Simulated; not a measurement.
# Quasiparticle gap of MoSSe/MoSSe (multilayer of trigonal-prismatic sheets), part 2 of 2

Aim: the quasiparticle gap of MoSSe/MoSSe (multilayer of trigonal-prismatic sheets), starting from PBE.

PBE, then G0W0 on it, plane waves, PAW. Known limits of the many-body steps: not at the basis limit; coarse mesh for a sheet; no spin-orbit coupling.

So far. Step 2 (Bands along the symmetry lines): The gap is indirect, with the least direct gap 0.18 eV higher.

## 3. The quasiparticle correction

G0W0 replaces the xc potential by the self-energy, built once from these orbitals. Only a window of levels is corrected, while the sums run over the empty bands that the input names. This step takes PAW set soft_1 files.

This step: G0W0 on PBE, plane waves, PAW; PAW set soft_1.

input.yaml reads:

```yaml
crystal:
  lattice:
    - [3.2141755391, 0.0, 0.0]
    - [-1.6070877696, 2.7835576691, 0.0]
    - [0.0, 0.0, 42.1]
  atoms:
    - { symbol: Mo, position: [0.3333333333, 0.6666666667, 0.4283085955] }
    - { symbol: S, position: [0.6666666667, 0.3333333333, 0.4647257967] }
    - { symbol: Se, position: [0.6666666667, 0.3333333333, 0.387709423] }
    - { symbol: Mo, position: [0.6666666667, 0.3333333333, 0.5758480791] }
    - { symbol: S, position: [0.3333333333, 0.6666666667, 0.612290577] }
    - { symbol: Se, position: [0.3333333333, 0.6666666667, 0.5352626434] }
  periodic: [true, true, false]
kpoints:
  mp_grid: { grid: [9, 9, 1] }
hamiltonian:
  xc: pbe
  pseudopotentials: { kind: paw, paw: { folder: soft_1 } }
scf:
  occupations: { method: fixed }
  convergence: { dr2_threshold: 1.0e-10 }
gw:
  n_empty_bands: 500
  ecut_chi: 70.0
  qp_bands: [v2, c2]
  qp_kpoints: band_edges
  screening: { model: contour_deformation }
```

Run with:

```
> dft run input.yaml --threads 2 --pin off --max-ram 73728MiB --backend cuda --events-out ev --progress --plain --runs-dir out --devices 1 --max-vram 13GiB
```

Numbers of over 12 decimals in the logs are rounded to 6 here.

What it wrote:

```text
GPUs: using 1 of 1 available (devices: 1).
[...]
GPU FFT provider: cuFFT
GPU libraries: cuBLAS 13.8.2, cuFFT 12.4.0, cuSOLVER 12.3.4
Crystal: 6 atoms, lattice volume = 376.662 Å³
Basis set: ecut = 420 eV, 7473 PW (Γ)
Bands: 44, of which v1, the nominal top of the filled ones, is band 36 counted from 1 (35 counted from 0)
Symmetry: 6 space group operations
[...]
k-points: 12 of 81 (time reversal used)
[...]
GPU buffer pool allocated for 165888 grid points (all kernels)
[...]
SCF iter   1: F=—  HF=-22661.416795 eV  |F-HF|=—  |Δ(HF+E_count)|=         —  Δρ=4.30e-2  dr2=1.09e1  ethr=3.10e-3  ⟨swp⟩=7.1  Hψ=2567  notcnv=0  defer=61
[...]
SCF iter  18: F=-22658.992567 eV  HF=-22658.992567 eV  |F-HF|=2.04e-10  |Δ(HF+E_count)|=  8.73e-11  Δρ=4.58e-8  dr2=1.01e-11  ethr=1.00e-12  ⟨swp⟩=2.4  Hψ=1412  notcnv=0
SCF 1 converged in 18 iterations: F = -22658.992567 eV  dr2 = 1.01e-11
[...]
NSCF: frozen V_eff on 12 k-points
the band table was solved once the SCF had ended and its energy, with any forces and stress, was formed, with the checks that follow a solve (3033 applications of the Hamiltonian). They found nothing against the state; the energy, forces and stress were not computed again (output.eigenvalues in the input reference)
[...]
G₀W₀ screening: q 1/12
[... further progress lines ...]
[...]
SCF converged after 18 iterations
Free energy (F): -22658.992567 eV
[...]
Internal energy: -22658.992567 eV  (E = F + TS)
E sigma→0 (E₀):  -22658.992567 eV
Fermi energy:    -5.138857 eV
[...]
--- Band table (eV; the first three rows and the last of 12) ---
  k-point 0: bands = [... 32 lower, -6.4422, -6.4422, -5.7636, -5.1389, -3.0794, -3.0794, -2.7202, -2.7202, ... 4 higher]
  k-point 1: bands = [... 32 lower, -6.6693, -6.4800, -5.7596, -5.3573, -3.3961, -3.1961, -3.0531, -2.7163, ... 4 higher]
  k-point 2: bands = [... 32 lower, -6.7752, -6.7067, -6.3549, -5.8543, -3.9840, -3.4712, -3.3851, -2.8816, ... 4 higher]
  k-point 11: bands = [... 32 lower, -7.9258, -7.4354, -5.9520, -5.3112, -4.2612, -3.6187, -3.2705, -2.5695, ... 4 higher]
--- G₀W₀: contour deformation, 7 samples at zero and on the imaginary axis and 2 off it, 81 q-points, 500 empty bands' worth ---
  eigenvalues of the whole cell's RPA ε∞ on this k-mesh (on a slab, of 1 + 4πα/V) = 1.2517, 5.4648, 5.4648; static W/v taken at q = 0 is 0.354178
  gw.qp_kpoints: band_edges: 12 of 12 stored k-points solved, in 1 pass; an edge of the gap read off the rows below is read off those points alone
    ik  band        ε_KS         Σx   Σc(E_QP)       V_xc       Z   E_QP_lin       E_QP  E_QP is
     0    35     -5.7636   -18.4166     1.2529   -17.1227  0.7257    -5.8047    -5.8047  root
     0    36     -5.1389   -19.2011     0.7863   -18.4955  0.7279    -5.0582    -5.0581  root
     0    37     -3.0794   -13.8775    -3.9673   -18.4973  0.7240    -2.4131    -2.4269  root
     0    38     -3.0794   -13.8775    -3.9673   -18.4973  0.7240    -2.4131    -2.4269  root
     1    35     -5.7596   -18.5880     1.4033   -17.1138  0.7310    -5.8305    -5.8304  root
     1    36     -5.3573   -19.1549     0.9371   -18.2881  0.7245    -5.2872    -5.2870  root
     1    37     -3.3961   -13.5532    -3.7949   -17.9540  0.7313    -2.7790    -2.7902  root
     1    38     -3.1961   -13.9836    -3.9927   -18.6091  0.7224    -2.5501    -2.5633  root
     2    35     -6.3549   -18.6836     1.5617   -17.0447  0.7276    -6.4322    -6.4320  root
     2    36     -5.8543   -19.0495     1.3222   -17.7542  0.7167    -5.8274    -5.8274  root
     2    37     -3.9840   -13.5508    -3.6788   -17.8170  0.7324    -3.3877    -3.3967  root
     2    38     -3.4712   -14.4394    -3.7867   -18.8436  0.7195    -2.8414    -2.8537  root
     3    35     -6.3354   -19.2484     1.8030   -17.3569  0.7277    -6.4240    -6.4239  root
     3    36     -6.2310   -18.6840     1.4340   -17.2412  0.7141    -6.2399    -6.2399  root
     3    37     -3.8672   -14.1703    -3.9590   -18.7661  0.7233    -3.2186    -3.2305  root
     3    38     -3.7523   -15.3782    -3.9565   -20.0350  0.7175    -3.0374    -3.0521  root
     4    35     -6.0237   -18.5999     1.8037   -16.6335  0.7360    -6.1870    -6.1864  root
     4    36     -6.0182   -18.0325     1.3603   -16.5824  0.7258    -6.1081    -6.1078  root
     4    37     -3.7637   -16.4599    -4.2687   -21.5209  0.7104    -2.9512    -2.9715  root
     4    38     -3.4580   -15.1150    -4.4174   -20.2313  0.7069    -2.7405    -2.7591  root
     5    35     -6.0483   -18.7098     1.5230   -17.0941  0.7340    -6.1411    -6.1410  root
     5    36     -5.6567   -19.0950     1.3000   -17.8174  0.7194    -5.6343    -5.6342  root
     5    37     -3.9333   -13.5138    -3.6202   -17.7187  0.7342    -3.3398    -3.3487  root
     5    38     -3.5213   -13.9873    -3.9230   -18.5729  0.7346    -2.8472    -2.8588  root
     6    35     -6.5216   -18.9476     1.7538   -17.0976  0.7252    -6.6179    -6.6177  root
     6    36     -5.9537   -19.3648     1.4412   -17.9457  0.7177    -5.9316    -5.9316  root
     6    37     -4.2029   -13.7172    -3.5754   -17.8754  0.7335    -3.6120    -3.6202  root
     6    38     -3.6015   -14.6367    -4.0648   -19.3812  0.7208    -2.9072    -2.9217  root
     7    35     -6.4556   -19.0376     1.2796   -17.7643  0.7249    -6.4493    -6.4493  root
     7    36     -5.8229   -19.0063     1.2622   -17.7538  0.7243    -5.8132    -5.8132  root
     7    37     -3.9290   -14.6555    -3.8575   -19.1631  0.7236    -3.2671    -3.2789  root
     7    38     -3.4775   -15.9096    -4.4654   -21.1317  0.7054    -2.6992    -2.7209  root
     8    35     -6.2609   -18.5760     1.1130   -17.4471  0.7302    -6.2767    -6.2767  root
     8    36     -5.6096   -18.5932     1.0967   -17.4869  0.7295    -5.6192    -5.6192  root
     8    37     -3.7765   -16.2575    -4.1529   -21.1694  0.7108    -2.9988    -3.0176  root
     8    38     -3.2594   -15.5804    -4.5365   -20.8405  0.7028    -2.5147    -2.5358  root
     9    35     -6.4853   -19.3622     1.2617   -18.1497  0.7204    -6.4361    -6.4361  root
     9    36     -5.8631   -19.3409     1.1903   -18.2171  0.7194    -5.7967    -5.7966  root
     9    37     -4.0974   -13.9363    -3.6147   -18.1362  0.7311    -3.5036    -3.5122  root
     9    38     -3.4824   -14.0326    -3.9399   -18.6182  0.7303    -2.8252    -2.8367  root
    10    35     -6.1912   -18.9652     0.8021   -18.2497  0.7247    -6.1048    -6.1045  root
    10    36     -5.5491   -18.9560     0.7832   -18.2640  0.7247    -5.4581    -5.4579  root
    10    37     -3.9794   -15.8141    -3.8327   -20.3505  0.7174    -3.2615    -3.2756  root
    10    38     -3.3624   -15.5172    -3.8896   -20.1056  0.7186    -2.6500    -2.6636  root
    11    35     -5.9520   -18.9921     0.5040   -18.6194  0.7259    -5.8210    -5.8208  root
    11    36     -5.3112   -18.9682     0.4823   -18.6213  0.7261    -5.1762    -5.1759  root
    11    37     -4.2612   -16.1114    -3.6406   -20.4647  0.7210    -3.5357    -3.5485  root
    11    38     -3.6187   -16.1063    -3.6524   -20.4768  0.7204    -2.8878    -2.9006  root
```

Run time: 2.5 min. Hardware: 1 × NVIDIA H100 80GB HBM3 (shared by 6 runs) with 2 threads of AMD EPYC 7R13 (Zen 3), shared host; peak memory 2.6 GiB.

This step gave:

```yaml
bands_summed: 536
plane_waves_in_the_screening_matrix: 489
q_points_in_the_mesh: 81
g0w0_gap_on_the_mesh: 1.438 eV
k_of_the_valence_top: 0, 0, 0
k_of_the_conduction_bottom: 0.1111, 0.2222, 0
starting_gap_on_the_mesh: 0.8777 eV
z_at_the_valence_top: 0.7279
z_at_the_conduction_bottom: 0.7335
least_direct_g0w0_gap_on_the_computed_points: 1.627 eV
```

The gap on the mesh goes from 0.88 eV to 1.44 eV, a correction of +0.56 eV, though a band edge has moved to another state.

Limits: finite bands, cutoff and mesh; coarse mesh for a sheet; no spin-orbit coupling. v1 is the top filled band, c1 the lowest empty one. The levels before and after the correction (eV, zero at the valence-band top of each column):

```
           conduction bottom  valence top
Kohn-Sham               0.88         0.00
     G0W0               1.44         0.00
```

```
                        level  occupation  energy (eV)
Kohn-Sham                Γ v2           2       -0.625
Kohn-Sham                Γ v1           2        0.000
Kohn-Sham             Γ c1-c2           0        2.059
Kohn-Sham  (0.111 0.222 0) v2           2       -1.383
Kohn-Sham  (0.111 0.222 0) v1           2       -0.815
Kohn-Sham  (0.111 0.222 0) c1           0        0.936
Kohn-Sham  (0.111 0.222 0) c2           0        1.537
     G0W0                Γ v2           2       -0.747
     G0W0                Γ v1           2        0.000
     G0W0             Γ c1-c2           0        2.631
     G0W0  (0.111 0.222 0) v2           2       -1.560
     G0W0  (0.111 0.222 0) v1           2       -0.873
     G0W0  (0.111 0.222 0) c1           0        1.438
     G0W0  (0.111 0.222 0) c2           0        2.136
```

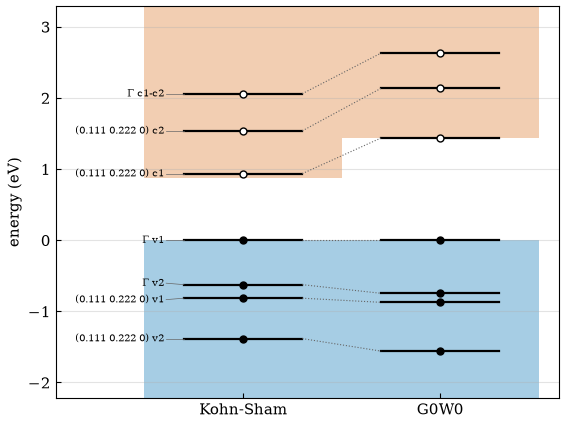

Levels before and after the correction. Shaded: valence and conduction bands. Filled marks are occupied levels, open marks empty ones.

How the two edges are built up, in eV (the quasiparticle level is the starting level plus Σx plus Σc less Vxc):

```
 run               edge  start      Σx     Σc     Vxc     Z     QP
G0W0        valence top  -5.14  -19.20   0.79  -18.50  0.73  -5.06
G0W0  conduction bottom  -4.20  -13.72  -3.58  -17.88  0.73  -3.62
```

 Where G0W0 reorders the edges (G0W0), the two states listed lie further apart at the start than the starting gap.

## 4. What spin-orbit coupling does to the gap

The many-body steps leave out spin-orbit coupling, so its effect is taken from a two-component run, with twice the bands.

This step: DFT, PBE with spin-orbit coupling, plane waves, PAW; PAW set soft_1.

Edit input.yaml of step 3 so:

```diff
@@ -15,13 +15,19 @@
   mp_grid: { grid: [9, 9, 1] }
+  band_path:
+    path:
+      - [0.0, 0.0, 0.0]
+      - [0.5, 0.0, 0.0]
+      - [0.3333333333, 0.3333333333, 0.0]
+      - [0.1666666667, 0.1666666667, 0.0]
+    npoints: 1
 hamiltonian:
   xc: pbe
-  pseudopotentials: { kind: paw, paw: { folder: soft_1 } }
+  pseudopotentials: { kind: paw_fr, paw: { folder: soft_1 } }
 scf:
-  occupations: { method: fixed }
-  convergence: { dr2_threshold: 1.0e-10 }
-gw:
-  n_empty_bands: 500
-  ecut_chi: 70.0
-  qp_bands: [v2, c2]
-  qp_kpoints: band_edges
-  screening: { model: contour_deformation }
+  occupations: { method: fermi_dirac, width: 0.02 }
+  n_extra_bands: 12
+magnetization:
+  noncollinear: true
+  spin_orbit: true
+output:
+  eigenvalues: true
```

What it wrote:

```text
[...]
GPUs: using 1 of 1 available (devices: 1).
[...]
non-collinear run that drives no moment, with spin-orbit: no starting moment large enough to seed its density (crystal.atoms[].spin), no starting occupations that ask for one, no magnetisation constraint and no magnetic field, so the semilocal B_xc is pinned to zero
[...]
GPU FFT provider: cuFFT
GPU libraries: cuBLAS 13.8.2, cuFFT 12.4.0, cuSOLVER 12.3.4
Crystal: 6 atoms, lattice volume = 376.662 Å³
Basis set: ecut = 420 eV, 7473 PW (Γ)
Bands: 84, of which v1, the nominal top of the filled ones, is band 72 counted from 1 (71 counted from 0)
Symmetry: 6 space group operations + 6 with time reversal
[...]
k-points: 12 of 81 (time reversal used)
Projection manifold: j_resolved (fully-relativistic pseudo-atomic orbitals)
[...]
GPU buffer pool allocated for 165888 grid points (all kernels)
[...]
SCF iter   1: F=—  HF=-22664.103671 eV  |F-HF|=—  |Δ(HF+E_count)|=         —  Δρ=4.30e-2  dr2=1.09e1  dr2_m=0.00e0 (ungated)  ethr=3.10e-3  |M|=0.00e0 ∫|m|=0.00e0 μB  |m|>n=0.0e0 m-floor=0.0e0 τ_xc=0.0e0  β_m=0.30  ⟨swp⟩=12.3  Hψ=6632  notcnv=0
[...]
spin=Noncollinear: Resta preconditioning applied to the charge; magnetization (m_x, m_y, m_z) channels mix plain (no charge-response kernel on spin).
SCF iter   2: F=—  HF=-22662.061761 eV  |F-HF|=—  |Δ(HF+E_count)|=    2.04e0  Δρ=1.63e-2  dr2=1.52e0  dr2_m=0.00e0 (ungated)  ethr=3.10e-3  |M|=0.00e0 ∫|m|=0.00e0 μB  |m|>n=0.0e0 m-floor=0.0e0 τ_xc=0.0e0  β_m=0.32  ⟨swp⟩=4.0  Hψ=2191  notcnv=0  defer=74
[...]
SCF iter  12: F=-22661.668615 eV  HF=-22661.668615 eV  |F-HF|=3.58e-8  |Δ(HF+E_count)|=   4.65e-7  Δρ=4.28e-6  dr2=7.79e-8  dr2_m=0.00e0 (ungated)  ethr=1.39e-10  |M|=0.00e0 ∫|m|=0.00e0 μB  |m|>n=0.0e0 m-floor=0.0e0 τ_xc=0.0e0  ⟨swp⟩=16.5  Hψ=6532  notcnv=0
SCF 1 converged in 12 iterations: F = -22661.668615 eV  dr2 = 7.79e-8
[...]
SCF converged after 12 iterations
Magnetization: |M| = 0.0000 μB,  M = (+0.0000, +0.0000, +0.0000) μB
Absolute magnetization: 0.0000 μB (∫|m|)
  site 0: m = (+0.0000, +0.0000, +0.0000) μB, |m| = 0.0000 μB  (R = 0.99 Å)
  site 1: m = (+0.0000, +0.0000, +0.0000) μB, |m| = 0.0000 μB  (R = 0.99 Å)
  site 2: m = (+0.0000, +0.0000, +0.0000) μB, |m| = 0.0000 μB  (R = 1.04 Å)
  site 3: m = (+0.0000, +0.0000, +0.0000) μB, |m| = 0.0000 μB  (R = 0.99 Å)
  site 4: m = (+0.0000, +0.0000, +0.0000) μB, |m| = 0.0000 μB  (R = 0.99 Å)
  site 5: m = (+0.0000, +0.0000, +0.0000) μB, |m| = 0.0000 μB  (R = 1.04 Å)
Free energy (F): -22661.668615 eV
[...]
Internal energy: -22661.668615 eV  (E = F + TS)
E sigma→0 (E₀):  -22661.668615 eV
Fermi energy:    -4.705611 eV
[...]
--- Band table (eV; the first three rows and the last of 12) ---
  k-point 0: bands = [... 68 lower, -5.7600, -5.7600, -5.1290, -5.1290, -3.1290, -3.1290, -3.0435, -3.0435, ... 8 higher]
  k-point 1: bands = [... 68 lower, -5.7587, -5.7577, -5.3496, -5.3467, -3.4175, -3.4047, -3.2024, -3.1884, ... 8 higher]
  k-point 2: bands = [... 68 lower, -6.3505, -6.3388, -5.8576, -5.8406, -3.9973, -3.9664, -3.4796, -3.4724, ... 8 higher]
  k-point 11: bands = [... 68 lower, -6.0313, -5.8669, -5.3882, -5.2256, -4.2684, -4.2553, -3.6246, -3.6136, ... 8 higher]
```

Elapsed: 11 s, on 1 × NVIDIA H100 80GB HBM3 (shared by 6 runs) with 2 threads; peak memory 1.1 GiB; 12 s of CPU time.

This step gave:

```yaml
gap: 0.8548 eV
valence_top_at: Γ
conduction_bottom_at: k = (0.167, 0.167, 0.000)
least_direct_gap: 0.9572 eV
cell_height: 42.1 Å
thickness_between_outer_atoms: 9.455 Å
ionisation_potential_top_face: 5.832 eV
electron_affinity_top_face: 4.977 eV
```

The gap stands −0.02 eV against PBE.

With spin-orbit coupling the PBE gap goes from 0.871 eV to 0.855 eV, a change of −0.016 eV, read at the same corners and edge points and on the mesh. Added to the G0W0 gap, 1.438 eV, it gives 1.422 eV.

## 5. Summary of results

```json
{"PBE gap": "0.87 eV, indirect", "G0W0 gap on the mesh": "1.44 eV, from k = Γ to k = (0.111, 0.222, 0.000)", "with the spin-orbit change": "1.42 eV", "GW settings": "9×9×1 mesh, 500 empty bands, screening to 70 eV, PAW set soft_1 files", "known limits": "not at the basis limit; coarse mesh for a sheet"}
```

**Reading.** G0W0 changes the gap by +0.56 eV, from 0.88 eV to 1.44 eV on the mesh. The two states that bound the G0W0 gap shift by +0.08 and +0.58 eV on the run's own scale; in a sheet such absolute shifts are far from their band limit. G0W0 reorders the edges: its gap runs from Γ to (0.111, 0.222, 0.000), states that lie 0.94 eV apart in PBE. Like for like they move by +0.50 eV; the correction varies over the zone, so a rigid shift is only rough here. Z is 0.73 and 0.73 at the edges, as usual for well-defined quasiparticles. The GW step took 2.5 min, about 14 times the 11 s of the PBE step. The run is at finite bands, cutoff and mesh; with a second rung (236 bands and 38 eV gave 1.40 eV, 536 bands and 70 eV 1.44 eV), a line in one over the bands estimates the limit at 1.47 eV on this mesh. The mesh in the plane is coarse for a sheet; gap and any exciton binding can still move on denser ones.

[Paths, hosts, dates, memory and timing lines, banners, echoed tables and standing remarks are left out of the program output.]

[Logs are printed without paths, hosts, clocks, repeated set-up lines and the standing remarks that a program may print on its own settings, such as how far it seeks lower states.]

[Runs of the session that timed out or met a known fault of the program may be left out.]

[Cells called generated may have been cut or substituted from an entry of the Crystallography Open Database or the Materials Project.]

[Hosts, paths, dates, database ids (printed as entryN), source tags and the programs' standing remarks are cut or masked in the printed files.]
